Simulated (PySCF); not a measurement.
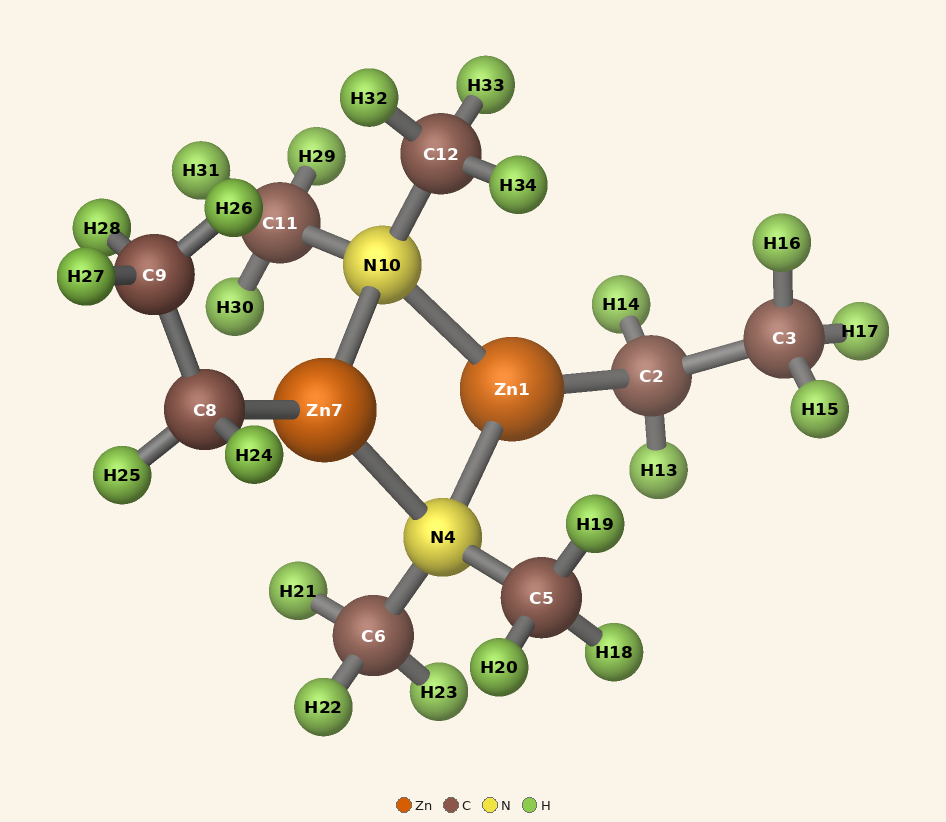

Computed geometry: PBE0-D3(BJ)/def2-SVP optimisation. No frequency run is at hand to confirm it as a minimum.

Give these bond angles: Zn1–C2–C3, Zn1–C2–H14, Zn1–N4–C6, C2–Zn1–N4, C2–C3–H15, C2–C3–H17, C5–N4–C6, Zn7–C8–H25, Zn7–N10–C11, C8–C9–H26, N10–C11–H31, C11–N10–C12.

```
      angle  degrees
  Zn1–C2–C3    114.2
 Zn1–C2–H14    108.6
  Zn1–N4–C6    112.8
  C2–Zn1–N4    134.1
  C2–C3–H15    112.1
  C2–C3–H17    112.6
   C5–N4–C6    110.3
 Zn7–C8–H25    108.5
Zn7–N10–C11    113.1
  C8–C9–H26    112.0
N10–C11–H31    112.2
C11–N10–C12    110.3
```

Time and hardware: the PBE0-D3(BJ)/def2-SVP geometry optimisation behind this (34 atoms in its input) took 11 min on 2 threads of Intel Xeon 6975P-C, with a peak memory of 3.1 GiB. The host was shared with other jobs.
